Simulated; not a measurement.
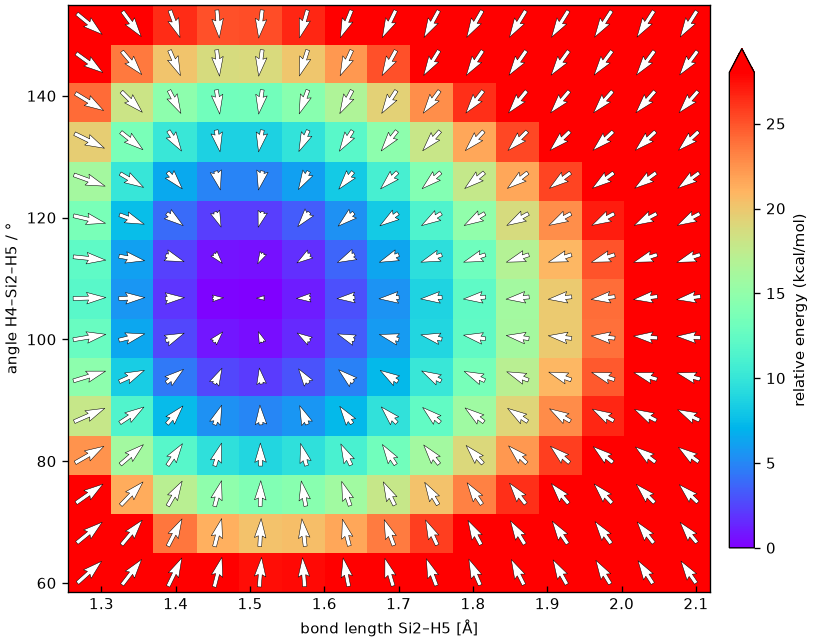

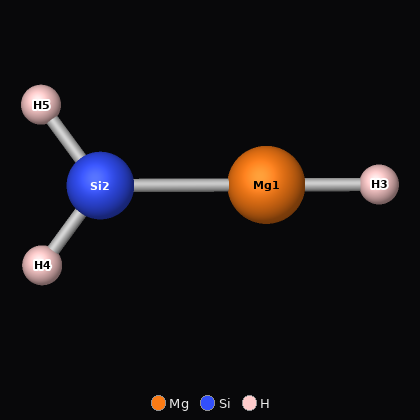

Energy landscape of H₃MgSi, SMILES [MgH][SiH2], spin multiplicity 2. First axis: bond length Si2–H5. Second axis: angle H4–Si2–H5. Nothing is relaxed (all other coordinates rigid). The grid has 15 × 15 points. Energies: kcal/mol, counted from the lowest grid point. These are results of UKS PBE0-D4/def2-TZVP, not measurements.

The picture shows one coloured cell a grid point, arrows along the force (downhill), their lengths compressed, one colour for all values above the top of the scale. The second picture is the structure at the lowest point.

Where are the wells?

Answer. The lowest grid point is at bond length Si2–H5 = 1.514 Å, angle H4–Si2–H5 = 106.8°. It is the only kind of minimum in the scanned range. The highest grid point, bond length Si2–H5 = 2.090 Å, angle H4–Si2–H5 = 151.8°, lies 58.6 kcal/mol above the lowest. Round the minimum the two coordinates are weakly coupled (coupling 0.06 in units of the two stiffnesses).

The values on the grid:

```
angle H4–Si2–H5 ↓, bond length Si2–H5 →  1.284  1.341  1.399  1.457  1.514  1.572  1.629  1.687  1.744  1.802  1.860  1.917  1.975  2.032  2.090
                                  151.8   35.7   29.9   26.5   25.1   25.3   26.6   28.8   31.7   35.0   38.6   42.5   46.4   50.5   54.6   58.6
                                  145.4   29.5   23.6   20.2   18.7   18.8   20.1   22.3   25.1   28.4   32.1   35.9   39.9   44.0   48.1   52.2
                                  139.0   24.1   18.2   14.7   13.2   13.3   14.5   16.6   19.5   22.7   26.4   30.2   34.2   38.4   42.5   46.7
                                  132.6   19.6   13.6   10.1    8.6    8.6    9.8   11.9   14.7   18.0   21.6   25.5   29.5   33.7   37.8   42.1
                                  126.1   16.1   10.1    6.5    4.9    4.9    6.1    8.1   10.9   14.1   17.7   21.6   25.6   29.8   34.0   38.2
                                  119.7   13.6    7.5    3.9    2.3    2.2    3.3    5.4    8.1   11.3   14.9   18.8   22.8   26.9   31.1   35.4
                                  113.3   12.2    6.1    2.4    0.7    0.6    1.7    3.6    6.3    9.5   13.1   16.9   20.8   25.0   29.2   33.4
                                  106.8   11.9    5.7    1.9    0.2    0.0    1.0    2.9    5.6    8.7   12.2   15.9   19.9   24.0   28.1   32.3
                                  100.4   12.7    6.4    2.6    0.8    0.5    1.5    3.3    5.9    8.9   12.3   16.0   19.9   23.9   28.0   32.1
                                   94.0   14.7    8.4    4.4    2.5    2.2    3.0    4.8    7.2   10.2   13.5   17.1   20.9   24.8   28.8   32.9
                                   87.6   17.9   11.5    7.4    5.4    4.9    5.7    7.3    9.7   12.5   15.7   19.2   22.8   26.7   30.5   34.5
                                   81.1   22.5   15.9   11.7    9.6    9.0    9.6   11.0   13.2   15.9   19.0   22.3   25.8   29.5   33.2   37.0
                                   74.7   28.2   21.4   17.1   14.8   14.1   14.5   15.8   17.9   20.4   23.2   26.4   29.7   33.2   36.8   40.4
                                   68.3   35.0   28.2   23.7   21.2   20.3   20.5   21.7   23.5   25.8   28.4   31.4   34.5   37.8   41.1   44.5
                                   61.8   43.1   36.0   31.4   28.7   27.6   27.6   28.5   30.1   32.1   34.5   37.2   40.1   43.1   46.2   49.3
```

The input of one point:

```yaml
crystal:
  periodic: [false, false, false]
  atoms:
    - { symbol: Mg, position_ang: [0.532313, -1.172335, 0.791889] }
    - { symbol: Si, position_ang: [-0.429253, 0.816843, -0.40658] }
    - { symbol: H, position_ang: [1.141844, -2.496631, 1.665673] }
    - { symbol: H, position_ang: [-1.544839, 0.757471, -1.396747] }
    - { symbol: H, position_ang: [0.310553, 2.113614, -0.658116] }
magnetization:
  spin_polarized: true
  initial_magnetization: 1
basis:
  gaussian: { orbitals: def2-TZVP }
hamiltonian:
  xc: pbe0
  dispersion: d4
output:
  forces: true
```

The whole map (225 points run) took 10 min on 1 thread of Arm Neoverse V2 (shared host).
